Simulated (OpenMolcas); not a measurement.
# C2HF5 (pentafluoroethane) at 3 levels

Aim: a comparison of 3 runs (HF/ANO-XS-MB, HF/ANO-XS-VDZ, HF/ANO-XS-VDZP) of C2HF5 (pentafluoroethane). 

The calculation is run with OpenMolcas 26.06.

## Step 1: Starting point

C2HF5 has 8 atoms, charge 0, and is taken as a singlet. As SMILES, `FC(F)C(F)(F)F`. Geometry: relaxed at GFN2-xTB.

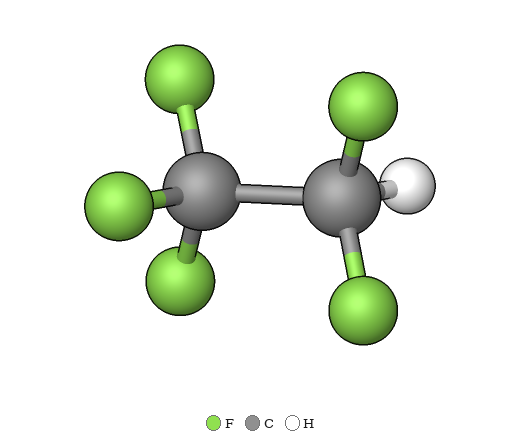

The structure, seen from a chosen angle (fluorine green, carbon grey, hydrogen white).

## Step 2: A single-point energy at HF/ANO-XS-MB (DKH2) (run 1)

mol.xyz

```xyz
8

F      1.111760    -0.580760     1.240610
C      0.193170    -0.718670     0.273600
F     -0.896810    -1.282920     0.814030
C     -0.170680     0.672970    -0.304410
F      0.911050     1.244380    -0.836940
F     -0.664850     1.495760     0.609630
F     -1.074020     0.542040    -1.277650
H      0.590380    -1.372800    -0.518870
```

job.inp

```
* C2HF5 Hartree-Fock

&GATEWAY
 Coord=mol.xyz
 Basis=ANO-XS-MB
 Group=NoSym

&SEWARD
 Relativistic=R02E00

&SCF
 PrOrbitals=1 1
```

Run with:

```
$ export MOLCAS_MEM=1860
$ pymolcas job.inp > job.log
```

Standard output:

```text
--- Start Module: gateway ---
[...]
--- Stop Module: gateway /rc=_RC_ALL_IS_WELL_ ---
--- Start Module: seward ---
[...]
      Basis functions           36
--- Stop Module: seward /rc=_RC_ALL_IS_WELL_ ---
--- Start Module: scf ---
[...]
       Convergence after   9 Iterations
[...]
::    Total SCF energy                               -573.2592120372
[...]
      Total spin, S                                     0.0000000000
[...]
      Total electronic charge=   58.000000
      Total            charge=   -0.000000
[...]
      Dipole Moment (debye):
      Origin of the operator (angstrom)=   -0.0898    0.2085    0.0796
                   X=  7.9996E-01               Y= -1.4926E+00               Z= -1.3086E+00           Total=  2.1401E+00
      Quadrupole Moment (debye*angstrom):
[...]
--- Stop Module: scf /rc=_RC_ALL_IS_WELL_ ---
[...]
```

Run time: 2 s. Hardware: 1 thread of Arm Neoverse V1, shared host; peak memory 0.37 GiB.

## Step 3: The energy at HF/ANO-XS-VDZ (DKH2) (run 2)

mol.xyz is that of step 2.

job.inp

```
&GATEWAY
  Coord=mol.xyz
  Basis=ANO-XS-VDZ
  Group=NoSym

&SEWARD
  Relativistic=R02E00

&SCF
  PrOrbitals=1 1
```

Run with:

```
$ export MOLCAS_MEM=1860
$ pymolcas job.inp > job.log
```

Standard output:

```text
--- Start Module: gateway ---
[...]
--- Stop Module: gateway /rc=_RC_ALL_IS_WELL_ ---
--- Start Module: seward ---
[...]
      Basis functions           65
--- Stop Module: seward /rc=_RC_ALL_IS_WELL_ ---
[...]
--- Start Module: scf ---
[...]
       Convergence after  11 Iterations
[...]
::    Total SCF energy                               -573.7876149933
[...]
      Total spin, S                                     0.0000000000
[...]
      Total electronic charge=   58.000000
      Total            charge=   -0.000000
[...]
      Dipole Moment (debye):
      Origin of the operator (angstrom)=   -0.0898    0.2085    0.0796
                   X=  7.8947E-01               Y= -1.4531E+00               Z= -1.3232E+00           Total=  2.1179E+00
      Quadrupole Moment (debye*angstrom):
[...]
--- Stop Module: scf /rc=_RC_ALL_IS_WELL_ ---
[...]
```

Run time: 3.3 s. Hardware: 1 thread of Arm Neoverse V1, shared host; peak memory 0.41 GiB.

## Step 4: The energy at HF/ANO-XS-VDZP (DKH2) (run 3)

mol.xyz is that of step 3.

job.input

```
>>> EXPORT MOLCAS_PRINT=2
&gateway
coord
mol.xyz
basis
ANO-XS-VDZP
group
NoSym
&seward
relativistic
R02E00
&scf
prorbitals
1 1
```

Run with:

```
$ export MOLCAS_MEM=1860
$ pymolcas job.input > job.log
```

Standard output:

```text
--- Start Module: gateway ---
[...]
--- Stop Module: gateway /rc=_RC_ALL_IS_WELL_ ---
--- Start Module: seward ---
[...]
      Basis functions          103
--- Stop Module: seward /rc=_RC_ALL_IS_WELL_ ---
[...]
--- Start Module: scf ---
[...]
       Convergence after  11 Iterations
[...]
::    Total SCF energy                               -573.9687097218
[...]
      Total spin, S                                     0.0000000000
[...]
      Total electronic charge=   58.000000
      Total            charge=   -0.000000
[...]
      Dipole Moment (debye):
      Origin of the operator (angstrom)=   -0.0898    0.2085    0.0796
                   X=  6.4324E-01               Y= -1.1756E+00               Z= -1.0910E+00           Total=  1.7281E+00
      Quadrupole Moment (debye*angstrom):
[...]
--- Stop Module: scf /rc=_RC_ALL_IS_WELL_ ---
[...]
```

Run time: 9.6 s. Hardware: 1 thread of Arm Neoverse V1, shared host; peak memory 0.58 GiB.

## Step 5: The series

```tsv
run	level	energy (Eh)	dipole moment (D)	HOMO energy (eV)	LUMO energy (eV)	wall time
1	HF/ANO-XS-MB (DKH2)	-573.259212	2.14	-17.66	4.40	2 s
2	HF/ANO-XS-VDZ (DKH2)	-573.787615	2.12	-15.66	5.50	3.3 s
3	HF/ANO-XS-VDZP (DKH2)	-573.968710	1.73	-15.03	6.09	9.6 s
```

## Step 6: Summary of results

| quantity | value |
| --- | --- |
| run 3: total energy | -573.96871 Eh |
| run 3: dipole moment | 1.73 D |
| run 3: HOMO energy | -15.03 eV |
| run 3: LUMO energy | 6.09 eV |
| run 3: HOMO–LUMO gap | 21.12 eV |

**Reading.** The dipole moment (its size) runs from 1.73 D (HF/ANO-XS-VDZP) to 2.14 D (HF/ANO-XS-MB). The HOMO–LUMO gap runs from 21.12 eV (HF/ANO-XS-VDZP) to 22.06 eV (HF/ANO-XS-MB). In run 1 the basis is minimal, so the values are rough. All runs together took 15 s, the longest 9.6 s.
